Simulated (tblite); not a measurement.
**Run report: C4H11N3SSi2, frequency calculation**

- system: C4H11N3SSi2
- method: GFN2-xTB harmonic vibrations, gas phase (tblite 0.8.0)

It belongs to a series of runs on one base structure; here: H on C replaced by CN.

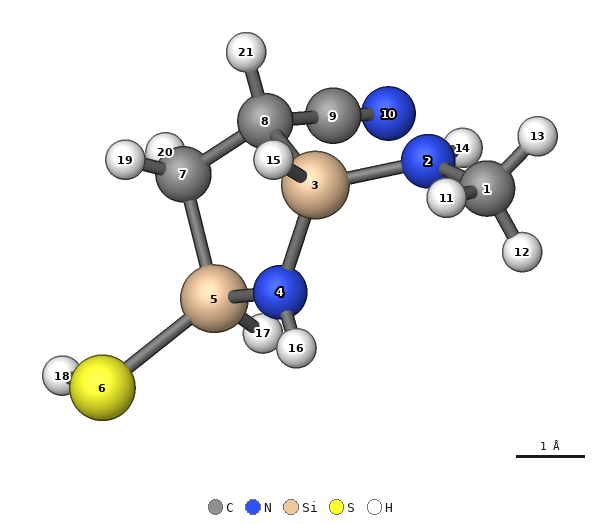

**Figure 1.** The structure (ball-and-stick view, seen at a tilt; atoms are numbered from 1 in the order of the input).

## Summary

```tsv
quantity	value
outcome	converged
total energy	−808.1086 eV
zero-point energy	93.6690 kcal/mol
hardware	1 CPU thread, shared host
wall time	2.4 s
peak memory	0.18 GiB
```

## The input
```
{"job": {"kind": "ir", "xc": "GFN2-xTB", "basis": "xTB"}, "charge": 0, "multiplicity": 1}
C      3.330654     0.409045    -0.493607
N      2.034405     0.762281     0.031285
Si     0.796707    -0.355067     0.387124
N     -0.170935    -1.005725    -0.903956
Si    -1.865414    -0.692853    -0.842866
S     -2.903671    -2.530244    -1.266333
C     -1.944582    -0.139260     0.969110
C     -0.626222     0.585873     1.265866
C     -0.669721     1.911395     0.744508
N     -0.694366     2.964933     0.292832
H      3.555226    -0.615452    -0.208724
H      3.368193     0.480781    -1.584771
H      4.096975     1.064624    -0.076652
H      1.794459     1.724969    -0.153555
H      1.359970    -1.428415     1.205477
H      0.229888    -1.551074    -1.647090
H     -2.310336     0.312592    -1.806203
H     -4.115842    -2.038409    -1.071640
H     -2.022675    -1.005788     1.629152
H     -2.797234     0.506583     1.187308
H     -0.454397     0.656153     2.342262
```

The first line tells a small driver script what to run in tblite; the rest is the geometry in Å.

Launched with:
```bash
OMP_NUM_THREADS=1 python <driver script> task.json out
```

## Log
```
mode    cm-1     km/mol
  1      46.0      0.49
  2      55.6      6.24
  3      67.4      1.82
  4      93.1      6.01
  5      97.1      8.18
  6     113.3     25.24
  7     126.5     12.36
  8     155.2      2.57
  9     174.3      2.29
 10     229.2      8.34
 11     246.9     28.45
 12     271.7      8.64
 13     324.5      5.36
 14     360.2     11.31
 15     392.1     65.88
 16     464.5     89.68
 17     498.7     50.30
 18     518.6     58.47
 19     575.1     13.71
 20     579.4     37.09
 21     592.8     71.30
 22     669.2     94.47
 23     684.7     65.78
 24     695.0    262.13
 25     714.2     94.96
 26     751.1     33.12
 27     774.6    101.44
 28     792.4    175.57
 29     863.4    103.40
 30     919.3    232.67
 31     970.1      8.74
 32    1059.7     14.89
 33    1068.1     41.23
 34    1099.6      8.68
 35    1105.5      4.04
 36    1125.0    373.58
 37    1153.0     14.48
 38    1170.6     94.02
 39    1227.5     32.15
 40    1281.7      6.74
 41    1366.5    140.97
 42    1420.1      0.91
 43    1471.4      3.06
 44    1488.9      3.28
 45    1499.7      4.96
 46    2263.1    118.36
 47    2271.6    416.53
 48    2384.6    286.96
 49    2481.3    103.18
 50    2928.6     52.66
 51    2945.6     29.40
 52    2960.2     40.45
 53    2975.3     28.08
 54    2978.6     49.85
 55    3039.0     29.64
 56    3440.8      7.76
 57    3499.8      1.60
```

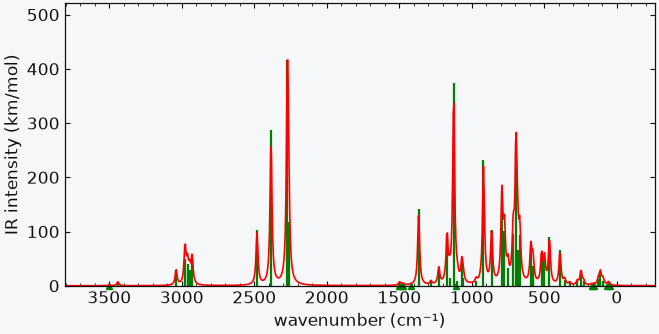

**Figure 2.** Harmonic infrared spectrum, unscaled: sticks (degenerate modes added up, dark ones marked on the axis) with a Lorentzian envelope of 16 cm⁻¹ full width, scaled to the tallest stick. 57 modes from 46 to 3500 cm⁻¹, none imaginary. The strongest line is at 2272 cm⁻¹ (417 km/mol).

Hardware used: one thread of Arm Neoverse N1. The machine was shared with other jobs.
